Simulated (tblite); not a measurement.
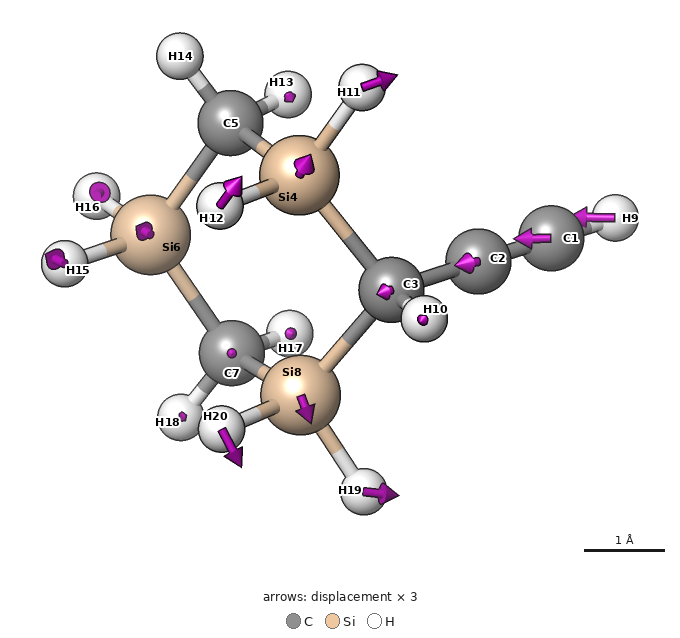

This is a relaxation of C5H12Si3. The starting structure is drawn; purple arrows show the displacements, magnified 3 times. The two geometries are superimposed by the best rigid fit.

A ball-and-stick model, seen at a tilt.

The calculation used tblite 0.8.0, GFN2-xTB geometry optimisation, gas phase. 

Question: Describe the change and its energy.

Answer: The largest move after the best rigid fit is that of H9, 0.20 Å. By element the largest moves are H 0.20 Å, C 0.16 Å, Si 0.14 Å. Some distances before and after: Si4–C5 1.847 → 1.897 Å, C2–C3 1.481 → 1.438 Å, C5–Si6 1.862 → 1.900 Å, Si4–H12 1.501 → 1.470 Å. Among the angles between lasting bonds that change: Si4–C3–Si8 103.7° → 113.3°, Si6–C7–Si8 106.5° → 114.2°, C3–Si4–C5 113.8° → 108.7°. The energy falls by 0.344 eV in 55 geometry steps.

Run time: the GFN2-xTB geometry optimisation behind this (20 atoms in its input) took 0.93 s (wall time) on one thread of Arm Neoverse N1, with a peak memory of 0.18 GiB. The host was shared with other jobs, which can slow a run.
